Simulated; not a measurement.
# Calculations on SnH$_{4}$

Part 1: Relaxation

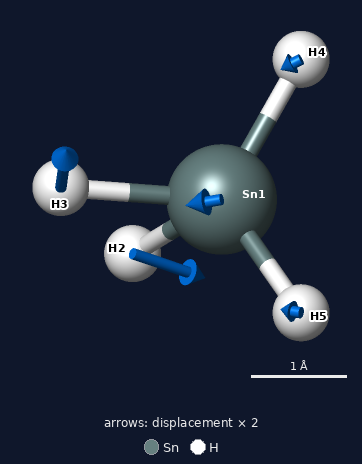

This is a relaxation of SnH4. The starting structure is drawn; blue arrows show the displacements, 2 times their true length. The two geometries are superimposed by the best rigid fit.

The picture is a ball-and-stick view, seen at a tilt.

The run was meant to prepare an end point of a later path (reaction) calculation, from a guessed geometry; whether the relaxed structure still is that end point isn't judged here.

Computed with RKS revPBE/def2-SVP.

Input file:
```yaml
crystal:
  periodic: [false, false, false]
  atoms:
    - { symbol: Sn, position_ang: [0.113332, 0.0, 0.080291] }
    - { symbol: H, position_ang: [0.727747, 0.0, 1.689881] }
    - { symbol: H, position_ang: [1.835668, 0.0, 0.123304] }
    - { symbol: H, position_ang: [-0.628623, 1.451442, -0.444488] }
    - { symbol: H, position_ang: [-0.628623, -1.451442, -0.444488] }
basis:
  gaussian: { orbitals: def2-SVP }
hamiltonian:
  xc: revpbe
relax:
  f_tol: 0.03
  max_steps: 50
```

Launched with:
```bash
dft run input.yaml --threads 1 --pin off --max-ram 2048MiB --backend cpu --events-out ev --progress --plain --runs-dir out
```

### Which element moves most?

Hydrogen: up to 0.50 Å, against 0.21 Å for tin.

### What happened in the run?

After 4 geometry steps the energy has fallen by 0.855 eV. Largest force component: 1.5 eV/Å at the start, 0.0014 eV/Å at the end. The largest moves after the best rigid fit, 0.50 Å, are those of H2 and H3. Largest moves by element: H 0.50 Å, Sn 0.21 Å. Near-neighbour distances that change, for instance: Sn1–H4 1.712 → 1.729 Å, Sn1–H2 1.723 → 1.729 Å. Bond angles that change, for instance: H2–Sn1–H3 67.7° → 109.5°, H2–Sn1–H4 116.2° → 109.5°. The run took 4.6 s on 1 thread of Arm Neoverse V1 (shared host), peak memory 0.089 GiB.

Part 2: Relaxation

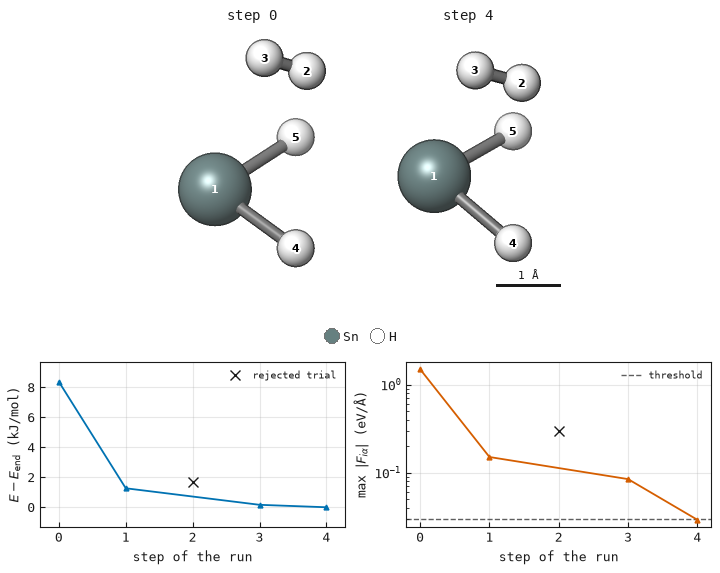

First and last geometry of a relaxation of SnH$_{4}$, with the history of the run. The picture is a ball-and-stick view, seen from a free direction.

The run was meant to prepare an end point of a later path (reaction) calculation, from a guessed geometry; whether the relaxed structure still is that end point isn't judged here.

These are results of an electronic-structure code, RKS revPBE/def2-SVP, not measurements.

Input file:
```yaml
crystal:
  periodic: [false, false, false]
  atoms:
    - { symbol: Sn, position_ang: [-0.136659, 0.0, -1.153077] }
    - { symbol: H, position_ang: [1.332688, 0.0, 1.389478] }
    - { symbol: H, position_ang: [1.909827, 0.0, 0.955296] }
    - { symbol: H, position_ang: [-0.843178, 1.279816, -0.093599] }
    - { symbol: H, position_ang: [-0.843178, -1.279816, -0.093599] }
basis:
  gaussian: { orbitals: def2-SVP }
hamiltonian:
  xc: revpbe
relax:
  f_tol: 0.03
  max_steps: 50
```

Run as
```bash
dft run input.yaml --threads 1 --pin off --max-ram 2048MiB --backend cpu --events-out ev --progress --plain --runs-dir out
```

Did the run converge, and what did it change?

It converged. Sn1 moves most after the best rigid fit: 0.29 Å. By element the largest moves are Sn 0.29 Å, H 0.28 Å. Among the contacts that change: Sn1–H3 2.938 → 2.372 Å, Sn1–H2 2.937 → 2.440 Å, H2–H3 0.722 → 0.782 Å. After 3 accepted moves (4 points after the start) the energy has fallen by 8.37 kJ/mol. The largest force component goes from 1.5 to 0.029 eV/Å. The line search rejected the trial step at point 2 of the run, counted from 0. The run took 4.6 s on 1 thread of Arm Neoverse V1 (shared host), peak memory 0.089 GiB.

```json
{"step": "0", "E − E(0), kJ/mol": "0.00", "largest force component, eV/Å": "1.4893", "note": ""}
{"step": "1", "E − E(0), kJ/mol": "-7.11", "largest force component, eV/Å": "0.1503", "note": ""}
{"step": "2", "E − E(0), kJ/mol": "-6.71", "largest force component, eV/Å": "0.2952", "note": "rejected"}
{"step": "3", "E − E(0), kJ/mol": "-8.21", "largest force component, eV/Å": "0.0844", "note": ""}
{"step": "4", "E − E(0), kJ/mol": "-8.37", "largest force component, eV/Å": "0.0291", "note": ""}
```

Limits of the set-up: the start holds two separate molecules, 2.9 Å apart at their closest, whose relative position is a soft coordinate and is computed without a dispersion correction.

Part 3: Path

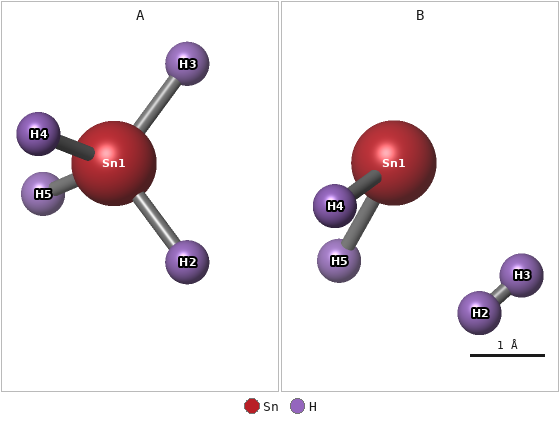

The two relaxed end points of a path for SnH₄. Style: ball-and-stick. Shown at a tilt.

All numbers below come from an electronic-structure code, RKS revPBE/def2-SVP.

Settings: 7 movable images; climbing image; force threshold 0.03 eV/Å; iteration limit 60.

Start:
```xyz
5

Sn    0.2840    0.0000    0.2010
H     0.2838    0.0000    1.9297
H     1.9139    0.0000   -0.3751
H    -0.5311    1.4114   -0.3755
H    -0.5311   -1.4114   -0.3755
```

End:
```xyz
5

Sn    0.1960    0.0000   -0.9772
H     1.0128    0.0000    1.3220
H     1.6624    0.0000    0.8867
H    -0.7258    1.2889   -0.1135
H    -0.7258   -1.2889   -0.1135
```

Predict the minimum-energy path and its barrier.

The highest point, image 5, lies 182.1 kJ/mol above the start and 114.4 kJ/mol above the end; the end is at +67.7 kJ/mol relative to the start. Breaking: Sn1–H2 (1.73 → 1.93 at the top → 2.44 Å), Sn1–H3 (1.73 → 1.75 at the top → 2.37 Å). Forming: H2–H3 (2.82 → 1.44 at the top → 0.78 Å). The band converged in 8 iterations, with a climbing image at the top. At the top, the vibrational analysis gives one imaginary mode (1114i cm⁻¹), as a transition state must have.

Energies of the converged images:

| image | path (Å) | E (kJ/mol) |
| --- | --- | --- |
| 0 | 0.00 | 0.0 |
| 1 | 0.28 | 11.1 |
| 2 | 0.55 | 45.8 |
| 3 | 0.83 | 100.6 |
| 4 | 1.11 | 156.6 |
| 5 | 1.38 | 182.1 |
| 6 | 1.67 | 146.9 |
| 7 | 1.96 | 80.2 |
| 8 | 2.25 | 67.7 |

The geometry at the top of the path:

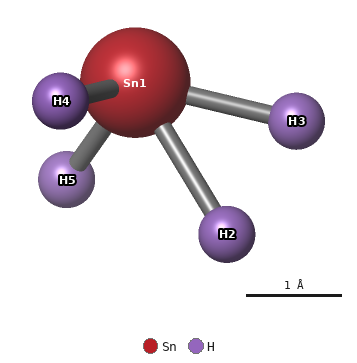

Cost: 48 s on 1 thread of Arm Neoverse V1 (shared host), peak memory 0.089 GiB.
